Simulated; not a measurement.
# Li3Nb2: one candidate of a structure search, part 2 of 4

The task: take a trial cell of Li3Nb2 to zero force and stress.

DFT PBE, scalar-relativistic, plane waves, PAW. Earlier steps stand in the parts before.

## Step 3: Coarse relaxation

input.yaml reads:

```yaml
crystal:
  lattice:
    - [4.06550238, 0.0, 0.0]
    - [0.0, 4.06550238, 0.0]
    - [0.0, 0.0, 4.06550238]
  atoms:
    - { symbol: Li, position: [0.5, 0.0, 0.0] }
    - { symbol: Li, position: [0.0, 0.5, 0.0] }
    - { symbol: Li, position: [0.0, 0.0, 0.5] }
    - { symbol: Nb, position: [0.0, 0.0, 0.0] }
    - { symbol: Nb, position: [0.5, 0.5, 0.5] }
basis:
  ecutwfc: 420
kpoints:
  mp_grid: { grid: [4, 4, 4] }
hamiltonian:
  xc: pbe
scf:
  occupations: { method: gaussian, width: 0.1 }
  lower_state_search: "off"
output:
  forces: true
  stress: true
  eigenvalues: true
relax:
  adjacent_minimum: "off"
  f_tol: 0.04
  max_steps: 70
  cell: { stress_tol: 0.4 }
```

Started as:

```console
> dft run input.yaml --threads 1 --pin off --max-ram 2048MiB --backend cpu --events-out ev --progress --plain --runs-dir out
```

Log:

```text
Warning: RAYON_NUM_THREADS=1 ignored (pool sized by the plan → 1); use --threads N
Engine: dft, aarch64-unknown-linux-gnu
Pseudopotentials: kind: paw
Pseudopotential: Li, paw, valence charge 3, recommended cutoff 420 eV (normal), Li.paw
Pseudopotential: Nb, paw, valence charge 13, recommended cutoff 420 eV (normal), Nb.paw
Functional definition: PBE
  parameter kappa = 0.804
  parameter beta = 0.06672455060314922
  exchange = pbe_x(kappa = kappa, mu = beta*pi^2/3)
  correlation = pbe_c(beta = beta)
Crystal: 5 atoms, lattice volume = 67.196 Å³
Basis set: ecut = 420 eV, 1357 PW (Γ), exchange–correlation on 60×60×60 points (8 copies of the dense FFT grid, shifted against one another)
Bands: 23, of which v1, the nominal top of the filled ones, is band 18 counted from 1 (17 counted from 0)
Symmetry: 48 space group operations
Space group: Pm-3m (ITA 221), of the structure as read, at distance tolerance 4.1e-5 Å
k-points: 10 of 64
Non-local potential: Li, projectors of the file, l = 0: 3, l = 1: 2, l = 2: 1
Non-local potential: Nb, projectors of the file, l = 0: 3, l = 1: 2, l = 2: 2, l = 3: 1
PAW form: soft (Blöchl's): semilocal exchange-correlation on the pseudo side does not see the compensation charge
PAW one-centre angular grid: Li, 110 points (default); XC on 64 Gauss nodes
PAW one-centre angular grid: Nb, 590 points (default); XC on 64 Gauss nodes
Initial density: superposition of atomic densities (neutral atoms: chi_scale 0, normalization atom), corrected by the library's trained network
Initial wavefunctions: pseudopotential atomic-orbital guess
Functional: x = pbe(κ = 0.804, μ = 0.2195149727645171), c = pbe(β = 0.06672455060314922)
SCF iter   1: F=—  HF=-9708.789272 eV  |F-HF|=—  |Δ(HF+E_count)|=         —  Δρ=1.28e-2  dr2=1.77e-1  ethr=1.77e-3  ⟨swp⟩=5.6  Hψ=978  notcnv=0
preconditioner: auto → Kerker (q_TF=auto, 2.447 Å⁻¹)  [metal: Δε(μ)=0.072 eV  Ē_g=2.864 eV  σ=0.100 eV  W_gap=0.37  n_scr=18 (ndim 8)  ℏωp=16.3 eV  f_vac=0.000  D(μ)=7.19/eV (n_scr^D=92)]
SCF iter   2: F=—  HF=-9708.780056 eV  |F-HF|=—  |Δ(HF+E_count)|=   9.22e-3  Δρ=6.22e-3  dr2=3.98e-2  ethr=5.05e-4  ⟨swp⟩=1.0  Hψ=310  notcnv=0
SCF iter   3: F=—  HF=-9708.777607 eV  |F-HF|=—  |Δ(HF+E_count)|=   2.45e-3  Δρ=7.68e-4  dr2=4.38e-4  ethr=1.14e-4  ⟨swp⟩=1.4  Hψ=235  notcnv=0
SCF iter   4: F=—  HF=-9708.777554 eV  |F-HF|=—  |Δ(HF+E_count)|=   5.30e-5  Δρ=1.14e-4  dr2=1.09e-5  ethr=1.25e-6  ⟨swp⟩=2.1  Hψ=278  notcnv=0
SCF iter   5: F=—  HF=-9708.777448 eV  |F-HF|=—  |Δ(HF+E_count)|=   1.07e-4  Δρ=3.23e-5  dr2=4.97e-7  ethr=3.11e-8  ⟨swp⟩=2.0  Hψ=274  notcnv=0
SCF iter   6: F=-9708.777448 eV  HF=-9708.777448 eV  |F-HF|=5.58e-9  |Δ(HF+E_count)|=   1.49e-7  Δρ=5.08e-6  dr2=1.82e-8  ethr=2.86e-10  ⟨swp⟩=5.7  Hψ=816  notcnv=0
SCF 1 converged in 6 iterations: F = -9708.777448 eV  dr2 = 1.82e-8
relax step   1: F+E_penalty+E_count = -9708.77744796 eV  Δ(F+E_penalty+E_count) = +0.000e0 eV  max|allowed force component| = 1.009e-29 eV/Å  Δτ_max = 0.0000 Å  P = +18.869 GPa  Ω = 67.196 Å³  (6 SCF iters, dr2 threshold 1.00e-7 eV, accepted)
Crystal: 5 atoms, lattice volume = 76.630 Å³
Basis set: ecut = 420 eV, 1503 PW (Γ), exchange–correlation on 60×60×60 points (8 copies of the dense FFT grid, shifted against one another)
Initial density: handed on by an earlier stage of this run
Initial wavefunctions: those handed on with the density
SCF iter   1: F=—  HF=-9709.694895 eV  |F-HF|=—  |Δ(HF+E_count)|=         —  Δρ=3.55e-2  dr2=3.32e0  ethr=3.10e-3  ⟨swp⟩=5.4  Hψ=885  notcnv=0
preconditioner: auto → Kerker (q_TF=auto, 2.394 Å⁻¹)  [metal: Δε(μ)=0.043 eV  Ē_g=2.450 eV  σ=0.100 eV  W_gap=0.23  n_scr=18 (ndim 8)  ℏωp=15.3 eV  f_vac=0.000  D(μ)=8.03/eV (n_scr^D=92)]
SCF iter   2: F=—  HF=-9709.555936 eV  |F-HF|=—  |Δ(HF+E_count)|=   1.39e-1  Δρ=1.76e-2  dr2=8.06e-1  ethr=3.10e-3  ⟨swp⟩=1.0  Hψ=310  notcnv=0
SCF iter   3: F=—  HF=-9709.512143 eV  |F-HF|=—  |Δ(HF+E_count)|=   4.38e-2  Δρ=2.90e-3  dr2=1.04e-2  ethr=2.30e-3  ⟨swp⟩=1.2  Hψ=229  notcnv=0
SCF iter   4: F=—  HF=-9709.512616 eV  |F-HF|=—  |Δ(HF+E_count)|=   4.74e-4  Δρ=4.98e-4  dr2=3.06e-4  ethr=2.96e-5  ⟨swp⟩=2.0  Hψ=252  notcnv=0  defer=1
SCF iter   5: F=—  HF=-9709.512532 eV  |F-HF|=—  |Δ(HF+E_count)|=   8.39e-5  Δρ=1.22e-4  dr2=1.61e-5  ethr=8.75e-7  ⟨swp⟩=2.1  Hψ=272  notcnv=0  defer=2
SCF iter   6: F=—  HF=-9709.512533 eV  |F-HF|=—  |Δ(HF+E_count)|=   8.54e-7  Δρ=2.89e-5  dr2=6.87e-7  ethr=4.60e-8  ⟨swp⟩=2.6  Hψ=312  notcnv=0  defer=2
SCF iter   7: F=-9709.512533 eV  HF=-9709.512533 eV  |F-HF|=4.35e-8  |Δ(HF+E_count)|=   7.21e-8  Δρ=8.16e-6  dr2=7.34e-8  ethr=1.43e-9  ⟨swp⟩=6.0  Hψ=984  notcnv=0
SCF 2 converged in 7 iterations: F = -9709.512533 eV  dr2 = 7.34e-8
relax step   2: F+E_penalty+E_count = -9709.51253296 eV  Δ(F+E_penalty+E_count) = -7.351e-1 eV  max|allowed force component| = 8.377e-30 eV/Å  Δτ_max = 0.0000 Å  P = +7.259 GPa  Ω = 76.630 Å³  energy of the carried Pulay correction = -9.187e-4 eV  (7 SCF iters, dr2 threshold 5.00e-7 eV, accepted)
Crystal: 5 atoms, lattice volume = 83.983 Å³
Basis set: ecut = 420 eV, 1647 PW (Γ), exchange–correlation on 60×60×60 points (8 copies of the dense FFT grid, shifted against one another)
SCF iter   1: F=—  HF=-9709.818680 eV  |F-HF|=—  |Δ(HF+E_count)|=         —  Δρ=2.65e-2  dr2=2.08e0  ethr=3.10e-3  ⟨swp⟩=5.0  Hψ=868  notcnv=0
preconditioner: auto → Kerker (q_TF=auto, 2.358 Å⁻¹)  [metal: Δε(μ)=0.045 eV  Ē_g=2.202 eV  σ=0.100 eV  W_gap=0.25  n_scr=18 (ndim 8)  ℏωp=14.6 eV  f_vac=0.000  D(μ)=8.66/eV (n_scr^D=122)]
SCF iter   2: F=—  HF=-9709.736067 eV  |F-HF|=—  |Δ(HF+E_count)|=   8.26e-2  Δρ=1.28e-2  dr2=4.86e-1  ethr=3.10e-3  ⟨swp⟩=1.0  Hψ=310  notcnv=0
SCF iter   3: F=—  HF=-9709.712030 eV  |F-HF|=—  |Δ(HF+E_count)|=   2.40e-2  Δρ=2.03e-3  dr2=5.04e-3  ethr=1.39e-3  ⟨swp⟩=1.1  Hψ=229  notcnv=0
SCF iter   4: F=—  HF=-9709.712576 eV  |F-HF|=—  |Δ(HF+E_count)|=   5.45e-4  Δρ=4.41e-4  dr2=1.48e-4  ethr=1.44e-5  ⟨swp⟩=2.2  Hψ=301  notcnv=0  defer=1
SCF iter   5: F=—  HF=-9709.712545 eV  |F-HF|=—  |Δ(HF+E_count)|=   3.10e-5  Δρ=1.19e-4  dr2=2.01e-5  ethr=4.22e-7  ⟨swp⟩=2.4  Hψ=366  notcnv=0  defer=1
SCF iter   6: F=—  HF=-9709.712545 eV  |F-HF|=—  |Δ(HF+E_count)|=   6.45e-8  Δρ=3.31e-5  dr2=1.25e-6  ethr=5.75e-8  ⟨swp⟩=2.2  Hψ=367  notcnv=0  defer=1
SCF iter   7: F=-9709.712544 eV  HF=-9709.712544 eV  |F-HF|=1.54e-8  |Δ(HF+E_count)|=   1.10e-7  Δρ=6.45e-6  dr2=4.24e-8  ethr=1.43e-9  ⟨swp⟩=5.8  Hψ=989  notcnv=0
SCF 3 converged in 7 iterations: F = -9709.712544 eV  dr2 = 4.24e-8
relax step   3: F+E_penalty+E_count = -9709.71254441 eV  Δ(F+E_penalty+E_count) = -2.000e-1 eV  max|allowed force component| = 1.035e-29 eV/Å  Δτ_max = 0.0000 Å  P = +1.888 GPa  Ω = 83.983 Å³  energy of the carried Pulay correction = -1.556e-3 eV  (7 SCF iters, dr2 threshold 5.00e-7 eV, accepted)
Crystal: 5 atoms, lattice volume = 86.913 Å³
Basis set: ecut = 420 eV, 1743 PW (Γ), exchange–correlation on 60×60×60 points (8 copies of the dense FFT grid, shifted against one another)
iter 1 solved again at ethr=8.76e-4 eV; its pass at ethr=3.10e-3 eV (dr2=3.07e-1 eV) is discarded
SCF iter   1: F=—  HF=-9709.747616 eV  |F-HF|=—  |Δ(HF+E_count)|=         —  Δρ=9.93e-3  dr2=3.07e-1  ethr=8.76e-4  ⟨swp⟩=1.0  Hψ=1149  notcnv=0
preconditioner: auto → Kerker (q_TF=auto, 2.345 Å⁻¹)  [metal: Δε(μ)=0.018 eV  Ē_g=2.141 eV  σ=0.100 eV  W_gap=0.10  n_scr=18 (ndim 8)  ℏωp=14.4 eV  f_vac=0.000  D(μ)=8.28/eV (n_scr^D=92)]
SCF iter   2: F=—  HF=-9709.735283 eV  |F-HF|=—  |Δ(HF+E_count)|=   1.23e-2  Δρ=4.62e-3  dr2=6.55e-2  ethr=8.76e-4  ⟨swp⟩=1.0  Hψ=230  notcnv=0
SCF iter   3: F=—  HF=-9709.732259 eV  |F-HF|=—  |Δ(HF+E_count)|=   3.02e-3  Δρ=7.10e-4  dr2=3.25e-4  ethr=1.87e-4  ⟨swp⟩=1.0  Hψ=230  notcnv=0
SCF iter   4: F=—  HF=-9709.732379 eV  |F-HF|=—  |Δ(HF+E_count)|=   1.20e-4  Δρ=1.32e-4  dr2=1.48e-5  ethr=9.28e-7  ⟨swp⟩=2.7  Hψ=370  notcnv=0
SCF iter   5: F=—  HF=-9709.732381 eV  |F-HF|=—  |Δ(HF+E_count)|=   1.44e-6  Δρ=4.01e-5  dr2=1.32e-6  ethr=4.23e-8  ⟨swp⟩=2.3  Hψ=389  notcnv=0
SCF iter   6: F=-9709.732381 eV  HF=-9709.732381 eV  |F-HF|=1.70e-8  |Δ(HF+E_count)|=   8.12e-9  Δρ=7.79e-6  dr2=6.95e-8  ethr=1.43e-9  ⟨swp⟩=5.3  Hψ=981  notcnv=0
SCF 4 converged in 6 iterations: F = -9709.732381 eV  dr2 = 6.95e-8
relax step   4: F+E_penalty+E_count = -9709.73238062 eV  Δ(F+E_penalty+E_count) = -1.984e-2 eV  max|allowed force component| = 1.704e-30 eV/Å  Δτ_max = 0.0000 Å  P = +0.355 GPa  Ω = 86.913 Å³  energy of the carried Pulay correction = -1.793e-3 eV  (6 SCF iters, dr2 threshold 5.00e-7 eV, accepted)
Initial wavefunctions: pseudopotential atomic-orbital guess (no wavefunctions were taken with the density)
iter 1 solved again at ethr=8.64e-8 eV; its pass at ethr=3.10e-3 eV (dr2=3.02e-5 eV) is discarded
SCF iter   1: F=—  HF=-9709.734473 eV  |F-HF|=—  |Δ(HF+E_count)|=         —  Δρ=5.81e-4  dr2=1.54e-5  ethr=8.64e-8  ⟨swp⟩=2.9  Hψ=1474  notcnv=0
preconditioner: auto → Kerker (q_TF=auto, 2.345 Å⁻¹)  [metal: Δε(μ)=0.066 eV  Ē_g=2.156 eV  σ=0.100 eV  W_gap=0.33  n_scr=18 (ndim 8)  ℏωp=14.4 eV  f_vac=0.000  D(μ)=8.24/eV (n_scr^D=92)]
SCF iter   2: F=—  HF=-9709.735367 eV  |F-HF|=—  |Δ(HF+E_count)|=   8.94e-4  Δρ=2.94e-4  dr2=2.70e-6  ethr=4.41e-8  ⟨swp⟩=2.0  Hψ=385  notcnv=0
SCF iter   3: F=—  HF=-9709.735642 eV  |F-HF|=—  |Δ(HF+E_count)|=   2.75e-4  Δρ=8.22e-5  dr2=5.98e-7  ethr=7.70e-9  ⟨swp⟩=2.0  Hψ=387  notcnv=0
SCF iter   4: F=—  HF=-9709.735660 eV  |F-HF|=—  |Δ(HF+E_count)|=   1.85e-5  Δρ=3.47e-5  dr2=2.36e-7  ethr=1.71e-9  ⟨swp⟩=2.0  Hψ=359  notcnv=0
SCF iter   5: F=—  HF=-9709.735664 eV  |F-HF|=—  |Δ(HF+E_count)|=   3.69e-6  Δρ=8.41e-6  dr2=5.07e-8  ethr=6.73e-10  ⟨swp⟩=1.8  Hψ=361  notcnv=0
SCF iter   6: F=-9709.735664 eV  HF=-9709.735664 eV  |F-HF|=4.09e-10  |Δ(HF+E_count)|=   1.74e-7  Δρ=1.32e-6  dr2=2.96e-9  ethr=9.14e-12  ⟨swp⟩=3.0  Hψ=736  notcnv=0
SCF 5 converged in 6 iterations: F = -9709.735664 eV  dr2 = 2.96e-9
relax step   5: F+E_penalty+E_count = -9709.73566407 eV  Δ(F+E_penalty+E_count) = -3.283e-3 eV  max|allowed force component| = 3.185e-30 eV/Å  Δτ_max = 0.0000 Å  P = +0.418 GPa  Ω = 86.913 Å³  stress off target by 4.18e-1 GPa  SCF on the basis re-selected at this cell (its energy is not comparable with the rows above)  (6 SCF iters)
basis re-selected at this cell: Δ(F+E_penalty+E_count) = -3.283e-3 eV, ΔP = +0.063 GPa vs the last step (what re-selecting the basis moved, of the pressure what is left beyond the Pulay correction that the steps carried, after the strain that the cell walked since its last selection, with what the two solves' SCF thresholds leave and, on support functions, any second-order correction that the steps lacked; it is no measure of the basis error at this ecutwfc). This SCF's stress stands 4.18e-1 GPa from its target on what of the cell is left free (relax.cell.stress_tol is 4.00e-1 GPa) and its largest allowed force component is 3.19e-30 eV/Å (relax.f_tol is 4.00e-2 eV/Å): not within both, so this SCF does not close the relaxation
Crystal: 5 atoms, lattice volume = 87.792 Å³
iter 1 solved again at ethr=8.00e-5 eV; its pass at ethr=3.10e-3 eV (dr2=2.80e-2 eV) is discarded
SCF iter   1: F=—  HF=-9709.738110 eV  |F-HF|=—  |Δ(HF+E_count)|=         —  Δρ=2.98e-3  dr2=2.79e-2  ethr=8.00e-5  ⟨swp⟩=1.0  Hψ=902  notcnv=0
preconditioner: auto → Kerker (q_TF=auto, 2.341 Å⁻¹)  [metal: Δε(μ)=0.011 eV  Ē_g=2.126 eV  σ=0.100 eV  W_gap=0.06  n_scr=18 (ndim 8)  ℏωp=14.3 eV  f_vac=0.000  D(μ)=8.32/eV (n_scr^D=92)]
SCF iter   2: F=—  HF=-9709.737030 eV  |F-HF|=—  |Δ(HF+E_count)|=   1.08e-3  Δρ=1.38e-3  dr2=5.88e-3  ethr=7.98e-5  ⟨swp⟩=1.0  Hψ=230  notcnv=0
SCF iter   3: F=—  HF=-9709.736768 eV  |F-HF|=—  |Δ(HF+E_count)|=   2.62e-4  Δρ=2.19e-4  dr2=3.02e-5  ethr=1.68e-5  ⟨swp⟩=1.0  Hψ=230  notcnv=0
SCF iter   4: F=—  HF=-9709.736789 eV  |F-HF|=—  |Δ(HF+E_count)|=   2.07e-5  Δρ=3.20e-5  dr2=9.03e-7  ethr=8.62e-8  ⟨swp⟩=2.4  Hψ=337  notcnv=0
iter 5 did not close the SCF: its close was put off for the readings that it lacked (scf_convergence_deferred on its scf_iter line)
SCF iter   5: F=-9709.736789 eV  HF=-9709.736789 eV  |F-HF|=1.67e-8  |Δ(HF+E_count)|=   1.81e-7  Δρ=7.12e-6  dr2=4.68e-8  ethr=2.58e-9  ⟨swp⟩=2.4  Hψ=347  notcnv=0
SCF iter   6: F=-9709.736789 eV  HF=-9709.736789 eV  |F-HF|=1.77e-9  |Δ(HF+E_count)|=   4.88e-9  Δρ=2.00e-6  dr2=4.26e-9  ethr=1.34e-10  ⟨swp⟩=2.0  Hψ=696  notcnv=0
SCF 6 converged in 6 iterations: F = -9709.736789 eV  dr2 = 4.26e-9
relax step   6: F+E_penalty+E_count = -9709.73678897 eV  Δ(F+E_penalty+E_count) = -1.125e-3 eV  max|allowed force component| = 3.507e-29 eV/Å  Δτ_max = 0.0000 Å  P = +0.020 GPa  Ω = 87.792 Å³  energy of the carried Pulay correction = -6.768e-5 eV  (6 SCF iters, dr2 threshold 4.37e-7 eV, accepted)
iter 1 solved again at ethr=3.88e-8 eV; its pass at ethr=3.10e-3 eV (dr2=1.36e-5 eV) is discarded
SCF iter   1: F=—  HF=-9709.736858 eV  |F-HF|=—  |Δ(HF+E_count)|=         —  Δρ=1.87e-5  dr2=5.75e-7  ethr=3.88e-8  ⟨swp⟩=3.8  Hψ=1616  notcnv=0
preconditioner: auto → Kerker (q_TF=auto, 2.341 Å⁻¹)  [metal: Δε(μ)=0.018 eV  Ē_g=2.132 eV  σ=0.100 eV  W_gap=0.10  n_scr=18 (ndim 8)  ℏωp=14.3 eV  f_vac=0.000  D(μ)=8.37/eV (n_scr^D=92)]
SCF iter   2: F=—  HF=-9709.736861 eV  |F-HF|=—  |Δ(HF+E_count)|=   2.67e-6  Δρ=8.70e-6  dr2=1.31e-7  ethr=1.64e-9  ⟨swp⟩=2.0  Hψ=388  notcnv=0
SCF iter   3: F=—  HF=-9709.736861 eV  |F-HF|=—  |Δ(HF+E_count)|=  2.29e-10  Δρ=5.65e-6  dr2=5.01e-8  ethr=3.74e-10  ⟨swp⟩=1.0  Hψ=230  notcnv=0
SCF iter   4: F=—  HF=-9709.736861 eV  |F-HF|=—  |Δ(HF+E_count)|=  5.51e-10  Δρ=1.45e-6  dr2=4.38e-9  ethr=1.43e-10  ⟨swp⟩=1.0  Hψ=230  notcnv=0
iter 5 did not close the SCF: its close was put off for the readings that it lacked (scf_convergence_deferred on its scf_iter line)
SCF iter   5: F=-9709.736861 eV  HF=-9709.736861 eV  |F-HF|=9.15e-10  |Δ(HF+E_count)|=  1.26e-10  Δρ=6.77e-7  dr2=1.07e-9  ethr=1.25e-11  ⟨swp⟩=1.0  Hψ=230  notcnv=0
SCF iter   6: F=-9709.736861 eV  HF=-9709.736861 eV  |F-HF|=2.31e-10  |Δ(HF+E_count)|=  7.28e-12  Δρ=3.15e-7  dr2=2.64e-10  ethr=3.07e-12  ⟨swp⟩=1.2  Hψ=502  notcnv=0
SCF 7 converged in 6 iterations: F = -9709.736861 eV  dr2 = 2.64e-10
relax step   7: F+E_penalty+E_count = -9709.73686063 eV  Δ(F+E_penalty+E_count) = -7.166e-5 eV  max|allowed force component| = 2.699e-29 eV/Å  Δτ_max = 0.0000 Å  P = +0.020 GPa  Ω = 87.792 Å³  stress off target by 1.97e-2 GPa  SCF on the basis re-selected at this cell (its energy is not comparable with the rows above)  (6 SCF iters)
basis re-selected at this cell: Δ(F+E_penalty+E_count) = -7.166e-5 eV, ΔP = -0.001 GPa vs the last step (what re-selecting the basis moved, of the pressure what is left beyond the Pulay correction that the steps carried, after the strain that the cell walked since its last selection, with what the two solves' SCF thresholds leave and, on support functions, any second-order correction that the steps lacked; it is no measure of the basis error at this ecutwfc). This SCF's stress stands 1.97e-2 GPa from its target on what of the cell is left free (relax.cell.stress_tol is 4.00e-1 GPa) and its largest allowed force component is 2.70e-29 eV/Å (relax.f_tol is 4.00e-2 eV/Å): within both
SCF converged after 6 iterations
Free energy (F): -9709.736861 eV
Harris-Foulkes:  -9709.736861 eV  (|F-HF|=2.31e-10)
Internal energy: -9709.695001 eV  (E = F + TS)
E sigma→0 (E₀):  -9709.715931 eV
Entropy (-TS):   -0.041860 eV (-8.372 meV/atom)
Fermi energy:    7.613716 eV
--- Per-component energies (eV) ---
  E_band       = -611.676495
  E_kinetic    = 848.761288
  E_local      = -2491.129702  (includes V_loc(G=0)·N_el)
  E_nonlocal   = 147.601885
  E_hartree    = 797.750864
  E_xc         = -376.241829
  E_vxc        = -458.006148  (∫ρ·V_xc dr)
  E_paw        = -6211.548709  (= ΣΔE_a)
  E_vpaw       = -254.405731  (= ΣTr[D̂ρ^β])
  E_aug_tail   = 0.000061  (compensation charges beyond the density's cutoff)
  E_ewald      = -2424.888859
  E_smearing   = -0.041860  (= −TS)
  E_closure    = 0.000000  (closes the sum)
  Σ components = -9709.736861   (vs F -9709.736861, Δ=0.00e0)
--- Forces (eV/Å), atoms counted from 1 ---
  atom   1  Li    -0.00000000    -0.00000000    -0.00000000
  atom   2  Li     0.00000000    -0.00000000     0.00000000
  atom   3  Li     0.00000000     0.00000000    -0.00000000
  atom   4  Nb     0.00000000     0.00000000     0.00000000
  atom   5  Nb     0.00000000     0.00000000     0.00000000
  max |Σ_I F_I| component: 3.34e-29 eV/Å
--- Stress (GPa, compression-positive) ---
        0.019686      -0.000000       0.000000
       -0.000000       0.019686      -0.000000
        0.000000      -0.000000       0.019686
  P = ⅓ Tr σ = 0.0197 GPa (0.197 kbar)
--- Band table (eV; the first three rows and the last of 10) ---
  k-point 0: bands = ["-47.7888", "-46.9385", "-37.7217", "-37.7217", "-37.7156", "-23.7446", "-23.7446", "-23.7446", "-23.1264", "-23.1264", "-23.1264", "3.5592", "6.7567", "6.7567", "7.5541", "7.5541", "7.5541", "8.8767", "8.8767", "9.2872", "9.2872", "9.2872", "9.4301"]
  k-point 1: bands = ["-47.7887", "-46.9370", "-37.7274", "-37.7217", "-37.7173", "-23.7472", "-23.7438", "-23.7438", "-23.1266", "-23.1266", "-23.1054", "4.0111", "6.6560", "6.9400", "7.3998", "7.3998", "7.7726", "8.0019", "8.0183", "8.0183", "8.4935", "8.9672", "8.9968"]
  k-point 2: bands = ["-47.7886", "-46.9354", "-37.7344", "-37.7216", "-37.7177", "-23.7499", "-23.7430", "-23.7430", "-23.1267", "-23.1267", "-23.0843", "5.0481", "5.5733", "7.2533", "7.3009", "7.3009", "7.4974", "7.4974", "7.5539", "8.0000", "8.2698", "8.4293", "8.8611"]
  k-point 9: bands = ["-47.7882", "-46.9292", "-37.7343", "-37.7343", "-37.7343", "-23.7493", "-23.7493", "-23.7493", "-23.0826", "-23.0826", "-23.0826", "5.9156", "5.9156", "5.9156", "7.0934", "7.0934", "7.0934", "7.5075", "7.5075", "7.6001", "8.9403", "8.9403", "9.7755"]
--- Relaxed structure (5 steps of the walk, 5 accepted, 2 SCFs on fresh bases) ---
  F+E_penalty+E_count = -9709.73686063 eV   max|allowed force component| = 2.699e-29 eV/Å   (the final SCF, on the basis selected at the relaxed cell)
  cell:  # Å, volume = 87.7916 Å³
    - [4.444445843708993, 9.790143883968448e-34, -2.8888949165808538e-34]
    - [9.790143883968448e-34, 4.444445843708993, -1.0271626370065257e-33]
    - [1.7654357823549664e-33, 0.0, 4.444445843708993]
  atoms:
    - { symbol: Li, position: [0.49999999999999994, -9.869269958649885e-37, -2.1712393910353707e-36] }
    - { symbol: Li, position: [-9.474499160983119e-36, 0.49999999999999994, -2.1712393910317678e-36] }
    - { symbol: Li, position: [8.290186765582333e-36, 9.86926995965009e-37, 0.49999999999999994] }
    - { symbol: Nb, position: [1.4211748741318468e-35, -9.869269958451339e-37, -2.171239391017412e-36] }
    - { symbol: Nb, position: [0.49999999999999994, 0.49999999999999994, 0.49999999999999994] }
```

Run time: 8.8 s. Hardware: 1 thread of Arm Neoverse V1, shared host; peak memory 0.32 GiB.

The steps of the relaxation:

```
step  E - E(step 1) (eV/cell)  largest force component (eV/Å)  pressure (GPa)  volume (Å³)
   1                   0.0000                          0.0000           18.87        67.20
   2                  -0.7351                          0.0000            7.26        76.63
   3                  -0.9351                          0.0000            1.89        83.98
   4                  -0.9549                          0.0000            0.36        86.91
   5                  -0.9582                          0.0000            0.42        86.91
   6                  -0.9593                          0.0000            0.02        87.79
   7                  -0.9594                          0.0000            0.02        87.79
```

Step 1 is the start. Steps 5, 7 each repeat the geometry before them on a plane-wave basis chosen anew, so the energy can jump there without any move.

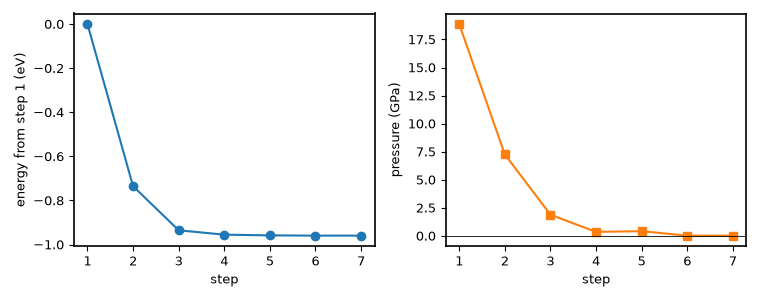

Energy and pressure along the relaxation.

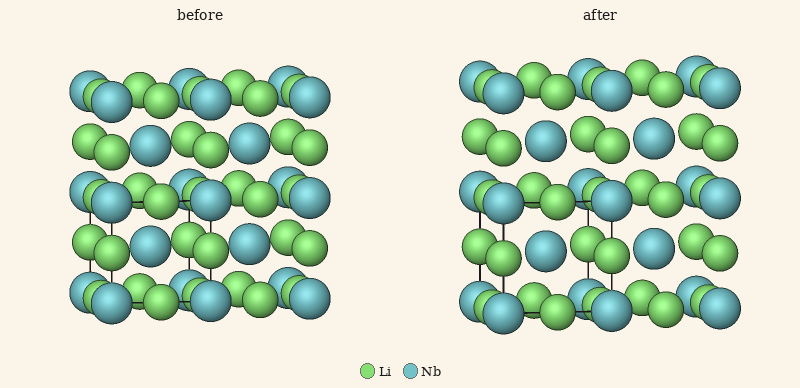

The structure before (left) and after (right) the relaxation, drawn at the same scale.

|  | before | after | change |
| --- | --- | --- | --- |
| a (Å) | 4.066 | 4.444 | +9.3 % |
| b (Å) | 4.066 | 4.444 | +9.3 % |
| c (Å) | 4.066 | 4.444 | +9.3 % |
| volume (Å³/atom) | 13.44 | 17.56 | +30.7 % |
| shortest distance (Å) | 2.033 | 2.222 | +9.3 % |
| space group (0.01 Å) | Pm-3m | Pm-3m | same |

Forces and stress were held to the start's 48 operations: a distortion of lower symmetry was not tested.

(Part 2 of 4 ends here.)
